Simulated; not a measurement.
**Run report: C2H3O2 (charge −1), single-point calculation**

The run: single-point calculation of C2H3O2, charge −1, SMILES CC(=O)[O-]. Method and program: r2SCAN/aug-cc-pVDZ, RKS.

The geometry comes from this level: PBE0-D4/def2-TZVPD.

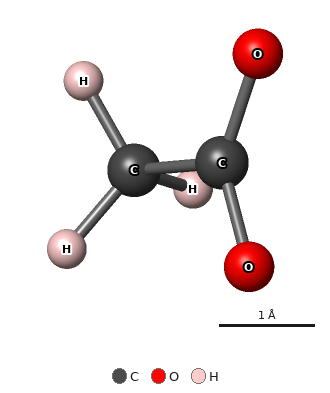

The structure as given in the input (ball-and-stick view, seen at a tilt).

## Input
```yaml
crystal:
  periodic: [false, false, false]
  atoms:
    - {symbol: C, position_ang: [-0.330920, 0.543710, -0.162520]}
    - {symbol: C, position_ang: [0.477780, -0.726730, 0.207010]}
    - {symbol: O, position_ang: [0.854490, -0.795460, 1.396380]}
    - {symbol: O, position_ang: [0.642140, -1.552770, -0.715750]}
    - {symbol: H, position_ang: [-0.276320, 0.751400, -1.234250]}
    - {symbol: H, position_ang: [0.014860, 1.407290, 0.412090]}
    - {symbol: H, position_ang: [-1.382010, 0.372570, 0.097040]}
basis:
  gaussian:
    orbitals: aug-cc-pVDZ
total_charge: -1
output: {orbitals: {seedname: orbitals}}
accuracy: high
hamiltonian:
  xc: {name: r2SCAN}
```

Machine: 1 thread of Arm Neoverse V1, 24 GiB of memory available, shared host.

Run as:
```bash
dft run in.yaml --threads 1 --pin off --max-ram 3480MiB --events-out events.jsonl --progress --plain --runs-dir runs
```

## The program's output
```
Functional definition: r2SCAN
  name "r2SCAN"
  parameter k0 = 0.174
  parameter k1 = 0.065
  parameter a1 = 4.9479
  exchange = r2scan_x(k0 = k0, k1 = k1, a1 = a1)
  correlation = r2scan_c
2369 factors; integrals over basis functions are off by at most 3.2e-9 eV
mean field evaluation 1: about -6211.8124 eV, gradient 4.5e1 eV
mean field evaluation 2: about -6204.6523 eV, gradient 7.1e1 eV
mean field evaluation 4: about -6216.1354 eV, gradient 3.2e0 eV
mean field evaluation 8: about -6216.1650 eV, gradient 2.6e-1 eV
mean field evaluation 16: about -6216.1651 eV, gradient 1.7e-5 eV
mean field -6216.16508562 eV, -228.4398534285 hartree, gradient 2.1e-8 eV, S^2 0.000000; 0 other end points of the search recorded, 0 dependent functions left out
reference -6216.16508693 eV, -228.4398534766 hartree; 16, 16 occupied and 103, 103 virtual orbitals, 2369 factors
Total energy: -6216.16508693 eV, -228.4398534766 hartree
```

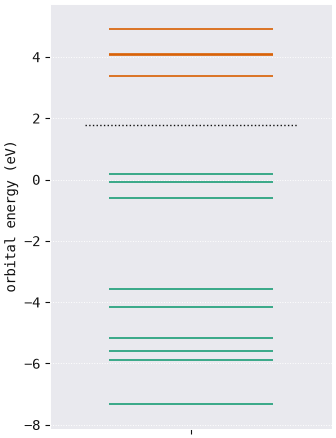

Orbital energies near the frontier; the dotted line parts filled from empty levels, and levels within 0.02 eV of each other stand side by side. Highest filled 0.17 eV, lowest empty 3.38 eV, 3.21 eV apart.

## Key numbers

```csv
quantity,value
outcome,converged
total energy,−228.439853 hartree
basis functions,119
SCF solution under orbital rotations,stable
HOMO,0.17 eV
LUMO,3.38 eV
wall time,16 s
peak memory,0.39 GiB
```
